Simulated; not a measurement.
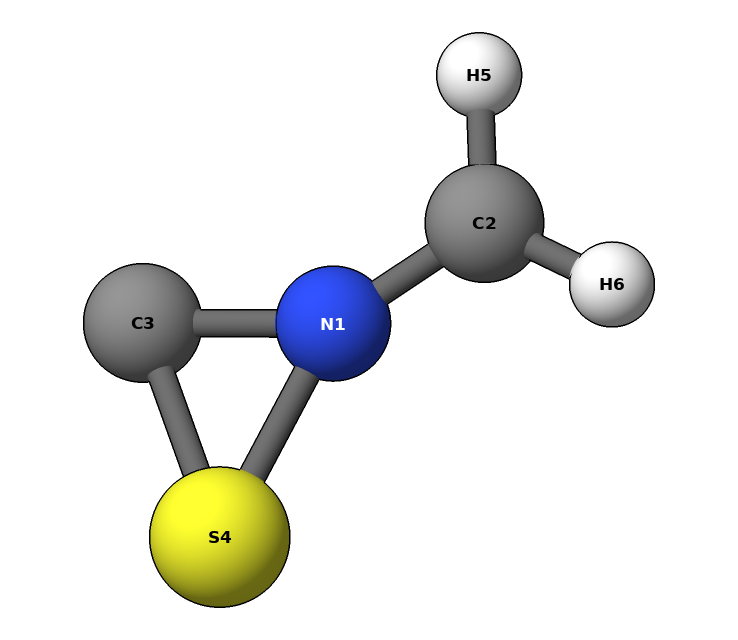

The questions are on Mulliken charges. The species has charge +1 and is a spin singlet. Computed geometry: PBE0-D4/def2-TZVP optimisation. No frequency run is at hand to confirm it as a minimum. Level of theory: RKS PBE0-D4/def2-TZVP.

### Which atom carries the highest charge (most positive or least negative)?

S4 (0.40 e).

### And the lowest?

C2 (−0.04 e).

List the Mulliken charges.

```json
{"atom": "N1", "value (e)": "0.11"}
{"atom": "C2", "value (e)": "−0.04"}
{"atom": "C3", "value (e)": "0.05"}
{"atom": "S4", "value (e)": "0.40"}
{"atom": "H5", "value (e)": "0.24"}
{"atom": "H6", "value (e)": "0.24"}
```

Mulliken values depend strongly on the basis set and can even reverse the polarity of a bond.

Run time: the PBE0-D4/def2-TZVP run behind this (6 atoms in its input) took 25 s on 2 threads of Arm Neoverse V1. The host was shared, and the program was a development build.
